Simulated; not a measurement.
# C9H21O3STa (TaS(OiPr)3): what the fields show

The calculation's input:

```
crystal:
  periodic: [false, false, false]
  atoms:
    - {symbol: Ta, position_ang: [0.235779, 0.132007, 0.152461]}
    - {symbol: S, position_ang: [-0.648872, -1.336130, 1.536691]}
    - {symbol: O, position_ang: [2.134651, 0.022113, 0.225026]}
    - {symbol: C, position_ang: [3.240288, -0.801942, 0.611238]}
    - {symbol: C, position_ang: [3.122063, -2.170841, -0.058311]}
    - {symbol: C, position_ang: [3.315685, -0.886356, 2.133869]}
    - {symbol: H, position_ang: [4.148759, -0.283925, 0.226040]}
    - {symbol: H, position_ang: [2.211994, -2.694435, 0.303760]}
    - {symbol: H, position_ang: [4.003413, -2.801800, 0.174505]}
    - {symbol: H, position_ang: [3.052925, -2.063886, -1.159981]}
    - {symbol: H, position_ang: [3.398880, 0.126174, 2.577426]}
    - {symbol: H, position_ang: [2.402013, -1.371947, 2.535551]}
    - {symbol: H, position_ang: [4.197848, -1.478838, 2.450007]}
    - {symbol: O, position_ang: [-0.331692, 1.875474, 0.660362]}
    - {symbol: C, position_ang: [-1.311913, 2.622780, 1.385657]}
    - {symbol: C, position_ang: [-2.709410, 2.268742, 0.881473]}
    - {symbol: C, position_ang: [-0.981122, 4.106150, 1.253885]}
    - {symbol: H, position_ang: [-1.228924, 2.320872, 2.455891]}
    - {symbol: H, position_ang: [-2.815045, 2.539335, -0.189880]}
    - {symbol: H, position_ang: [-3.485373, 2.813230, 1.456507]}
    - {symbol: H, position_ang: [-2.895612, 1.181196, 0.992647]}
    - {symbol: H, position_ang: [0.047330, 4.309899, 1.610936]}
    - {symbol: H, position_ang: [-1.050969, 4.425043, 0.193715]}
    - {symbol: H, position_ang: [-1.686575, 4.718229, 1.851117]}
    - {symbol: O, position_ang: [-0.367662, -0.270068, -1.604832]}
    - {symbol: C, position_ang: [-1.174436, -1.139665, -2.406484]}
    - {symbol: C, position_ang: [-2.634484, -1.033630, -1.972509]}
    - {symbol: C, position_ang: [-0.629056, -2.563724, -2.328231]}
    - {symbol: H, position_ang: [-1.073858, -0.765091, -3.450917]}
    - {symbol: H, position_ang: [-2.747434, -1.385496, -0.926046]}
    - {symbol: H, position_ang: [-3.284271, -1.652332, -2.623652]}
    - {symbol: H, position_ang: [-2.984218, 0.016558, -2.029995]}
    - {symbol: H, position_ang: [0.434369, -2.592807, -2.639246]}
    - {symbol: H, position_ang: [-0.701696, -2.942934, -1.287787]}
    - {symbol: H, position_ang: [-1.203396, -3.241943, -2.990903]}
basis:
  gaussian: {orbitals: def2-TZVP, fitting: {mean_field: def2-universal-jkfit}, initial_orbitals: start.molden}
hamiltonian: {xc: pbe0, dispersion: d4}
scf: {omitted_lower_state_checks: [starts]}
output: {orbitals: {seedname: orbitals}}
```

Command:

```sh
dft run in.yaml --threads 2 --pin off --events-out ev --progress --plain --max-ram 22528MiB --backend cuda --devices 0, --max-vram 18GiB
```

Geometry: PBE-D4/def2-SVP; core potentials replace the inner electrons of Ta.

All numbers below come from RKS PBE0-D4/def2-TZVP.

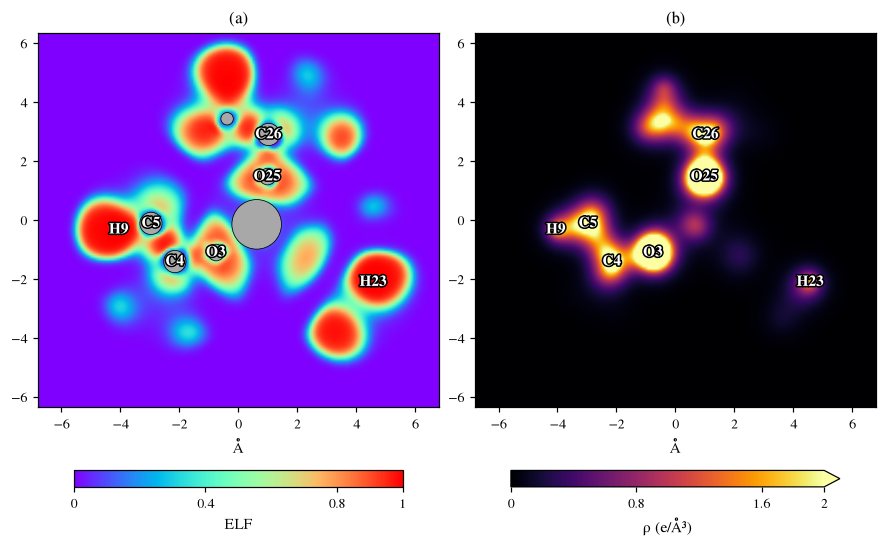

Figure 1. (a) ELF; (b) electron density on the plane of atoms O3, C4 and C5. Grey discs cover the atomic cores in the ELF map.

Q: Read the bonding off the picture.

A: Atoms in the plane: O, C and H. C–O (1.43 Å): the density is about 1.9 e/Å³ at the midpoint, with its minimum of 1.6 e/Å³ about 0.5 Å from C; the ELF peaks at about 0.85 between the atoms: a polar covalent bond. C–C (1.53 Å): the density is about 1.7 e/Å³ at the midpoint; the ELF peaks at about 0.95 between the atoms, as expected for a covalent bond. C–H (1.11 Å): the density is about 1.9 e/Å³ at the midpoint; the ELF climbs to about 1 towards the hydrogen, as it does in any bond to H: a covalent bond by its length.

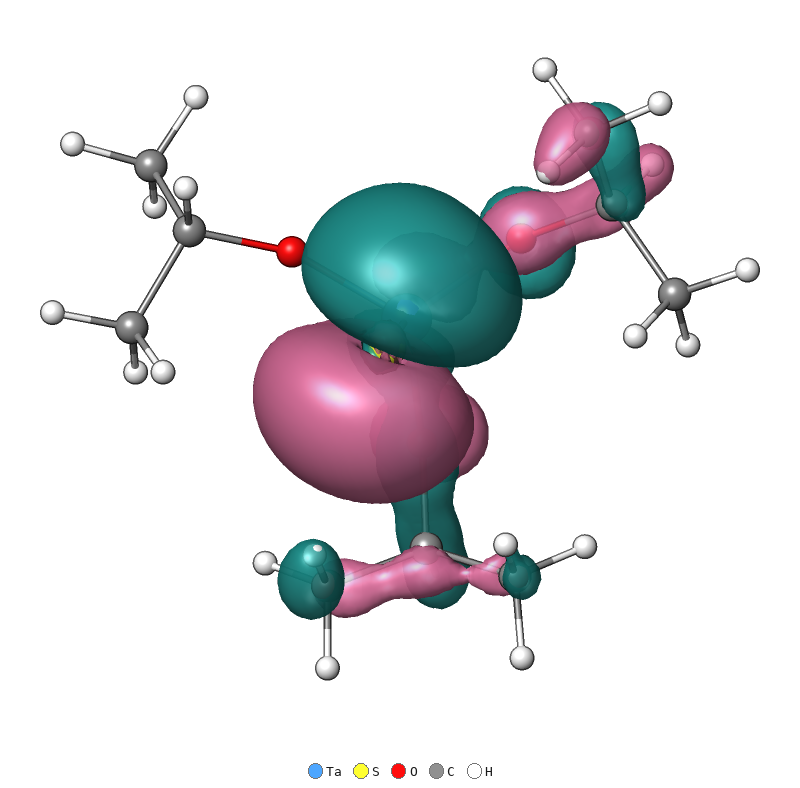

Figure 2. The HOMO at ±0.06 Å⁻³ᐟ² (teal and pink are the two phases), seen at a tilt.

Q: Describe this orbital and give its energy.

A: Its weight (Hirshfeld) is mainly on S2 (about 65 %) and Ta1 (about 15 %); largely a lone pair of S2. Its energy is −6.99 eV.

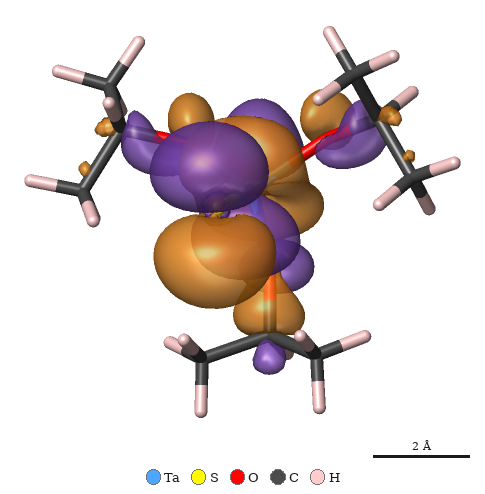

Figure 3. The LUMO at ±0.06 Å⁻³ᐟ² (orange and purple are the two phases), seen at a tilt.

Q: What is the character of this orbital?

A: By Hirshfeld shares it lies mainly on Ta1 (about 55 %) and S2 (about 25 %). Its energy is −0.79 eV.

The PBE0-D4/def2-TZVP single point behind this (35 atoms in its input) took 4 s of wall time on one NVIDIA H100 GPU, with 2 threads of AMD EPYC 7R13. The host and GPU were shared, so the time is rough. The program was a development build.
